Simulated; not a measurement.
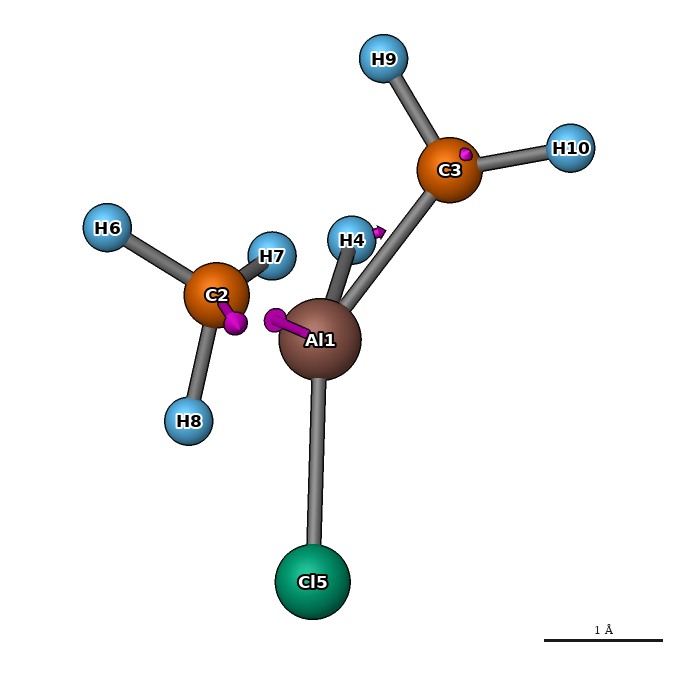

Arrows show the forces on the atoms, 1 Å of arrow for 1 eV/Å; forces under a tenth of the largest aren't drawn. Level of theory: PBE0-D4/def2-SVP.

### On which atom is the force largest, and how large is it?

On Al1: 0.91 eV/Å.

List the force components in the frame of the picture (x right, y up, z towards the viewer), in eV/Å.

```csv
atom,Fx,Fy,Fz
Al1,−0.33,0.14,−0.83
C2,0.15,−0.22,0.72
C3,0.05,0.05,0.09
H4,0.11,0.03,0.00
Cl5,0.00,0.00,0.00
H6,0.01,0.00,0.00
H7,0.00,−0.01,0.01
H8,0.00,0.01,0.00
H9,0.01,−0.01,0.01
H10,0.00,0.00,0.00
```

Run time: a run of the PBE0-D4/def2-SVP calculation behind this (10 atoms in its input) needed 72 s of wall time on 4 threads of Arm Neoverse N1. The host was shared, so the time is rough. The program was a development build.
